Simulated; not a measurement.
```xyz
5

C     0.9960    0.3324   -2.6090
Al    1.0015   -1.4434   -1.5888
O     0.7284    1.3394   -3.0745
S    -0.9189   -1.0218   -1.0078
H     2.3330   -2.2747   -1.6819
```

Geometry: r2SCAN-D4/def2-SVP.

Theory: isolated molecule in a Gaussian basis; Kohn-Sham density functional theory, functional PBE0.

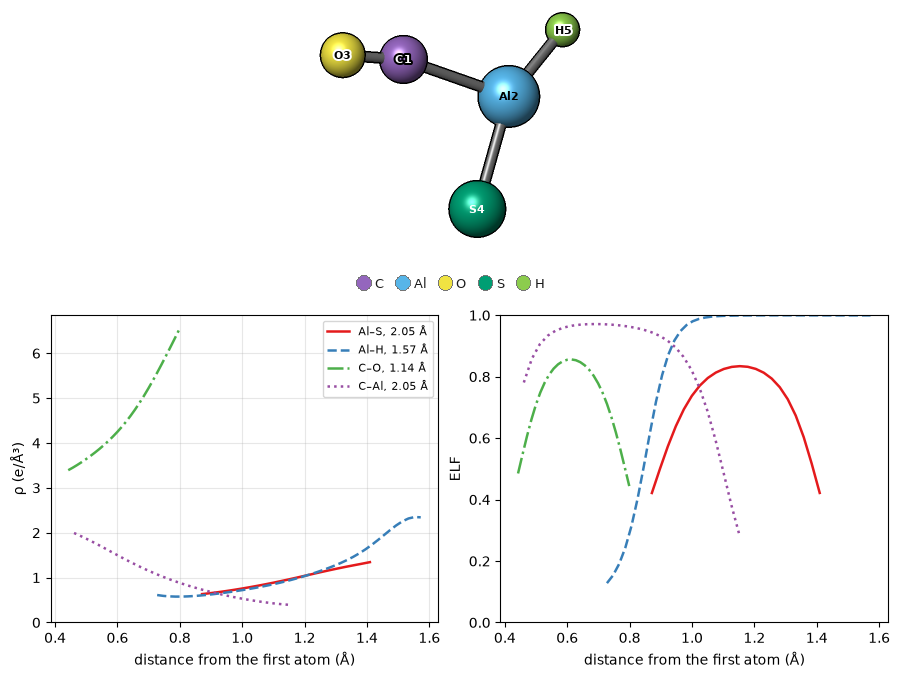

CHAlOS. Electron density and electron localisation function along straight lines between neighbouring atoms. The curves leave out the atomic cores. The structure is drawn too.

Q: Compare the contacts.

A: Al–S (2.05 Å): ρ is about 0.79 e/Å³ halfway; the ELF peaks at about 0.85 in the valence shell of S, 0.9 Å from its nucleus, and is about 0.75 at the midpoint.
Al–H (1.57 Å): ρ at the midpoint is about 0.58 e/Å³; the ELF climbs to about 1 towards the hydrogen.
C–O (1.14 Å): ρ at the midpoint is about 4 e/Å³; the ELF peaks at about 0.85 between the atoms: a short, multiple covalent bond.
C–Al (2.05 Å): ρ at the midpoint is about 0.5 e/Å³; the ELF peaks at about 1 in the valence shell of C, 0.7 Å from its nucleus, and is about 0.75 at the midpoint.

Run time: the run behind this (5 atoms in its input) needed 6.9 s on one thread of Arm Neoverse V1. Command: `dft run input.yaml --threads 1 --pin off --max-ram 2610MiB --events-out events.jsonl --progress --plain --runs-dir runs`. The host was shared, and the program was a development build.
